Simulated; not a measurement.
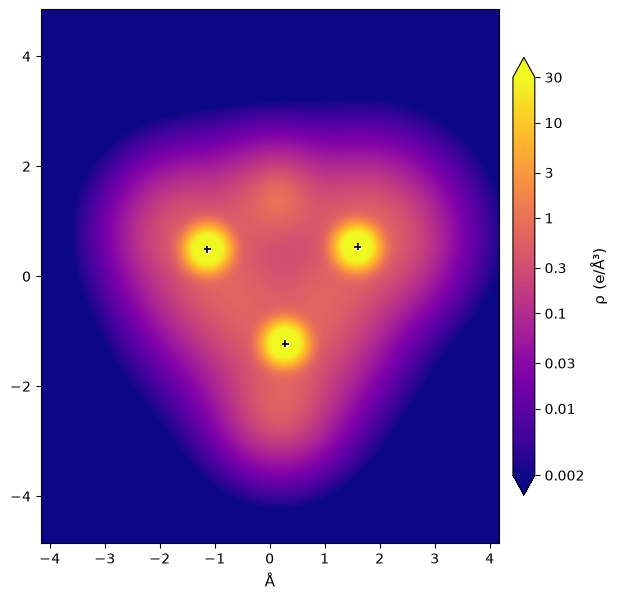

The electron density on a plane through atoms (crosses mark nuclei in the plane).

Theory: isolated molecule in a Gaussian basis; Kohn-Sham density functional theory, functional PBE0.

Candidates:
A. H4Si3
B. BGeH5O
C. C3H3FNa (charge +1)

### Which system is this?

Candidate A: H4Si3 on the plane of atoms Si1, Si2 and Si3, which holds Si. Si–Si (2.20 Å): the density is about 0.65 e/Å³ at the midpoint.

Timing: 3 timed runs behind this (inputs of 7 to 8 atoms) took 4.5 to 11 s of wall time each, on 1 to 2 threads of Arm Neoverse V1 or Arm Neoverse V2. The hosts were shared, so the times are rough. The program was a development build.
